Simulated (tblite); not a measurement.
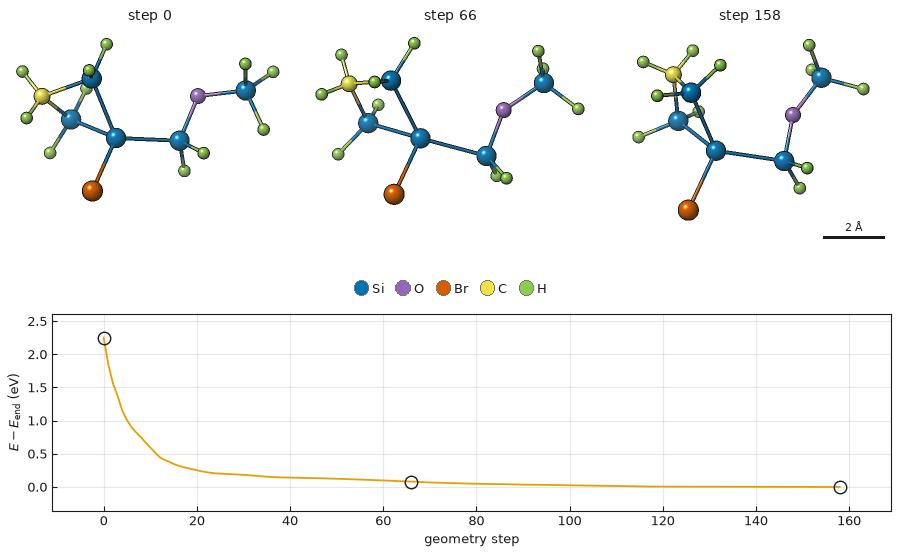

Frames of a relaxation of CH$_{11}$BrOSi$_{5}$, marked on the history of the run. A ball-and-stick model, seen at a tilt.

The calculation used GFN2-xTB geometry optimisation, gas phase (tblite). 

> Describe the path.

After 158 geometry steps the energy has fallen by 2.252 eV. The largest move after the best rigid fit is that of an H atom, 2.48 Å. By element the largest moves are H 2.48 Å, C 1.33 Å, Si 1.02 Å, O 0.93 Å, Br 0.71 Å. Near-neighbour distances that change, for instance: Si–Si 2.589 → 3.064 Å, Si–Si 2.770 → 3.166 Å, Si–Si 2.213 → 2.383 Å, O–Si 1.740 → 1.615 Å. Among the angles between lasting bonds that change: Si–O–Si 106.7° → 154.4°, O–Si–Si 113.9° → 93.4°, Si–C–Si 87.0° → 105.2°. Among other motions, torsion angles change about C–Si by about 55°, C–Si by about 55°, Si–Si by about 45°. From step 0 to 66: an H atom moves most (1.12 Å), energy −2.171 eV. From step 66 to 158: an H atom moves most (1.70 Å), energy −0.081 eV.

| step | E − E(0), eV |
| --- | --- |
| 0 | 0.0000 |
| 1 | -0.4067 |
| 2 | -0.6926 |
| 3 | -0.8822 |
| 4 | -1.1020 |
| 5 | -1.2443 |
| 6 | -1.3544 |
| 7 | -1.4318 |
| 8 | -1.5030 |
| 9 | -1.5819 |
| 10 | -1.6566 |
| 18 | -1.9681 |
| 26 | -2.0546 |
| 33 | -2.0866 |
| 41 | -2.1126 |
| 49 | -2.1255 |
| 57 | -2.1457 |
| 65 | -2.1688 |
| 72 | -2.1880 |
| 80 | -2.2029 |
| 88 | -2.2142 |
| 96 | -2.2221 |
| 103 | -2.2299 |
| 111 | -2.2382 |
| 119 | -2.2465 |
| 127 | -2.2480 |
| 135 | -2.2485 |
| 142 | -2.2492 |
| 150 | -2.2511 |
| 158 | -2.2516 |

The GFN2-xTB geometry optimisation behind this (19 atoms in its input) took 2.2 s (wall time) on one thread of Arm Neoverse V2, with a peak memory of 0.18 GiB. The host was shared, so the time is rough.
